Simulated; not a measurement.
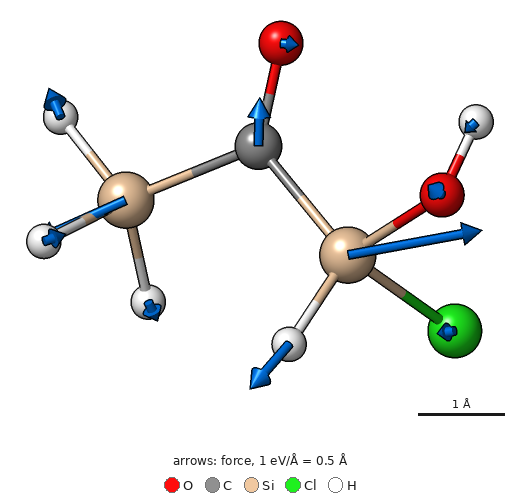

Starting geometry of CH$_{5}$ClO$_{2}$Si$_{2}$ (coarse preliminary run) with the computed forces as blue arrows. A ball-and-stick model, seen at a tilt.

The start comes from a force field.

Level of theory: RKS PBE-D4/def2-SVP.

The input:
```yaml
crystal:
  periodic: [false, false, false]
  atoms:
    - {symbol: O, position_ang: [-0.921300, -1.726900, 0.075800]}
    - {symbol: C, position_ang: [-0.307300, -0.680900, -0.155600]}
    - {symbol: Si, position_ang: [0.511000, -0.390000, -1.780700]}
    - {symbol: Si, position_ang: [-0.014000, 0.634500, 1.135900]}
    - {symbol: O, position_ang: [-0.375500, 0.085600, 2.672400]}
    - {symbol: Cl, position_ang: [-1.455900, 2.142800, 0.863700]}
    - {symbol: H, position_ang: [2.048600, -0.463700, -1.610100]}
    - {symbol: H, position_ang: [0.199300, -1.359400, -2.820600]}
    - {symbol: H, position_ang: [0.248600, 0.977300, -2.267700]}
    - {symbol: H, position_ang: [1.254000, 1.262800, 1.126300]}
    - {symbol: H, position_ang: [-1.122200, -0.539200, 2.781200]}
basis:
  gaussian: {orbitals: def2-SVP}
hamiltonian: {xc: pbe, dispersion: d4}
relax: {f_tol: 0.03, max_steps: 200}
```

Command:
```bash
dft run in.yaml --threads 4 --pin off --events-out ev --progress --plain --max-ram 10444MiB
```

**What follows when this structure is relaxed?**

It isn't relaxed: the largest force vector, on Si4, is 3.23 eV/Å. The final displacements have little in common with the starting forces (cosine between the two patterns 0.05). The atom that moves furthest after the best rigid fit is H7 (1.20 Å). Largest moves by element: H 1.20 Å, O 0.82 Å, Cl 0.59 Å, C 0.45 Å, Si 0.33 Å. Some distances before and after: C2–Si3 1.843 → 1.952 Å, C2–Si4 1.867 → 1.951 Å, Si4–H10 1.415 → 1.494 Å, Si3–H8 1.455 → 1.504 Å. Among the angles between lasting bonds that change: O5–Si4–Cl6 101.9° → 114.4°, Si4–O5–H11 118.5° → 107.1°, Si3–C2–Si4 115.4° → 125.9°. Among other motions, groups turn about C2–Si3 by about 65°, Si4–O5 by about 25°. The energy falls by 52.9 kJ/mol in 31 accepted moves (34 points after the start). The largest force component goes from 2.5 to 0.019 eV/Å. The line search rejected the trial steps at points 9, 19, 28 of the run, counted from 0. The forces were under the threshold at step 14 (counted from 0), but the run went on from there.

Cost: a run of the calculation behind this (11 atoms in its input) needed 32 s of wall time on 4 threads of Intel Xeon 6975P-C. The host was shared, and the program was a development build.
